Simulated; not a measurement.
C₂H₉InP: single-point calculation

- system: C₂H₉InP, multiplicity 2
- method: CAM-B3LYP/def2-SVP, UKS, core potentials def2-SVP

The geometry was optimised with wB97X-V/def2-SVP.

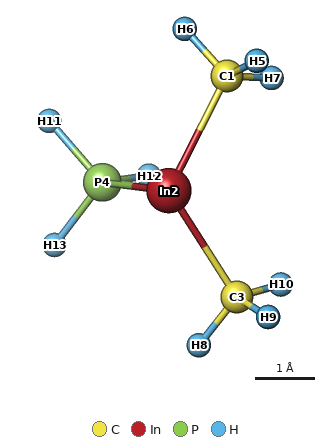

*The structure (ball-and-stick view, seen at a tilt; atoms are numbered from 1 in the order of the input). Sticks mark near contacts.*

**Input**
```yaml
crystal:
  periodic: [false, false, false]
  atoms:
    - symbol: C
      position_ang: [-0.723630, 0.990458, -1.990204]
    - symbol: In
      position_ang: [0.467608, -0.144334, -0.526402]
    - symbol: C
      position_ang: [0.115772, -2.310237, -0.340462]
    - symbol: P
      position_ang: [-1.389664, 0.491727, 1.690857]
    - symbol: H
      position_ang: [-0.223422, 0.970986, -2.973010]
    - symbol: H
      position_ang: [-0.840822, 2.044601, -1.691467]
    - symbol: H
      position_ang: [-1.723320, 0.536529, -2.104471]
    - symbol: H
      position_ang: [0.360320, -2.678181, 0.668997]
    - symbol: H
      position_ang: [0.749192, -2.853932, -1.061345]
    - symbol: H
      position_ang: [-0.939126, -2.547171, -0.563046]
    - symbol: H
      position_ang: [-1.566351, 1.849818, 2.059563]
    - symbol: H
      position_ang: [-2.764996, 0.137158, 1.686398]
    - symbol: H
      position_ang: [-1.092430, -0.000222, 2.987471]
basis:
  gaussian:
    orbitals: def2-SVP
hamiltonian:
  xc: {name: CAM-B3LYP}
magnetization:
  spin_polarized: true
  initial_magnetization: 1
```

Machine: 8 threads of AMD EPYC (Zen 5), 32 GiB of memory available, shared host.

Launched with:
```bash
dft run job.yaml --threads 8 --pin off --max-ram 17400MiB --events-out events.jsonl --progress --plain --runs-dir runs
```

**What the program printed**
```
Functional definition: CAM-B3LYP
  name "CAM-B3LYP"
  parameter alpha = 0.19
  parameter beta = 0.46
  parameter omega = 0.33/bohr
  parameter ac = 0.81
  exchange = (1 - alpha - beta)*b88_x + beta*b88_x_sr(omega) + alpha*exact_x + beta*exact_x_lr(omega)
  correlation = (1 - ac)*vwn5_c + ac*lyp_c
1264 factors; integrals over basis functions are off by at most 1.2e-3 eV
402 factors; integrals over basis functions are off by at most 1.3e-5 eV
mean field evaluation 1: about -16666.8016 eV, gradient 4.0e1 eV
mean field evaluation 2: about -16666.2071 eV, gradient 4.0e1 eV
mean field evaluation 4: about -16675.3374 eV, gradient 6.2e-1 eV
mean field evaluation 8: about -16675.4736 eV, gradient 6.8e-2 eV
mean field evaluation 16: about -16675.4738 eV, gradient 5.1e-4 eV
mean field -16675.47375254 eV, -612.8123573636 hartree, gradient 7.2e-5 eV, S^2 0.752998; 0 other end points of the search recorded, 0 dependent functions left out
reference -16675.47388966 eV, -612.8123624028 hartree; 29, 28 occupied and 88, 89 virtual orbitals, 1264 factors
Total energy: -16675.47388966 eV, -612.8123624028 hartree
```

**Results in brief**

- outcome: converged
- total energy: −612.812362 hartree
- basis functions: 117
- ⟨S²⟩: 0.753
- SCF solution under orbital rotations: stable
- wall time: 0.88 s (CPU time 5.7 s)
- peak memory: 0.47 GiB
